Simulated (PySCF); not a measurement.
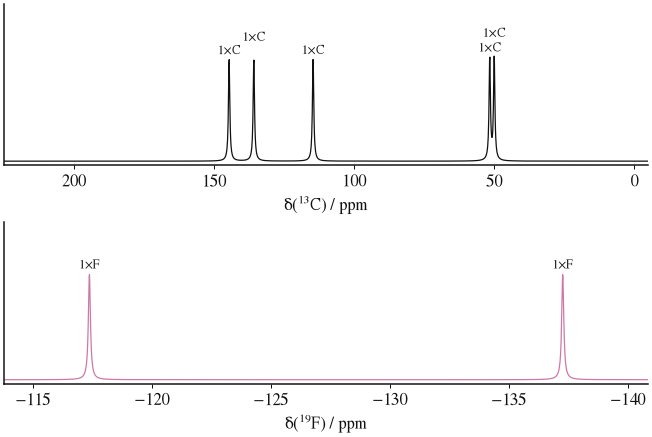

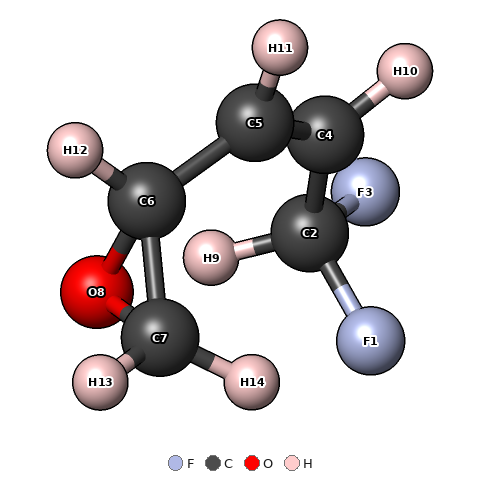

Spectrum and numbered structure of C₅H₆F₂O, SMILES FC(F)/C=C\[C@@H]1CO1. GIAO shifts, PBE0/pcSseg-1 (IEF-PCM benzene), PySCF, at a PBE0-D3(BJ)/def2-SVP geometry (no frequency check), against TMS for ¹³C and CFCl₃ for ¹⁹F computed at the same level (¹⁹F: this reference is a hard case for the method, so all values can be off together by tens of ppm, and differences between signals are safer). fully decoupled, line heights follow the number of nuclei, widths are arbitrary (no quadrupolar broadening); values of one conformer, averaged over methyl-type rotors and exact or near symmetry; other conformers aren't averaged in.

Assign the ¹³C signals to the numbered atoms.

| δ (ppm) | nuclei | atoms |
| --- | --- | --- |
| 144.6 | 1 | C5 |
| 135.8 | 1 | C4 |
| 114.6 | 1 | C2 |
| 51.6 | 1 | C7 |
| 50.0 | 1 | C6 |

The order of signals that lie close, as those under 2 ppm apart, is within the error of the method.

Assign the ¹⁹F signals to the numbered atoms.

```csv
δ (ppm),nuclei,atoms
−117.4,1,F1
−137.3,1,F3
```

The PBE0/pcSseg-1 NMR shielding run behind this (14 atoms in its input) took 19 s of wall time on one thread of Intel Xeon Platinum 8488C, with a peak memory of 0.89 GiB. The host was shared, so the time is rough.
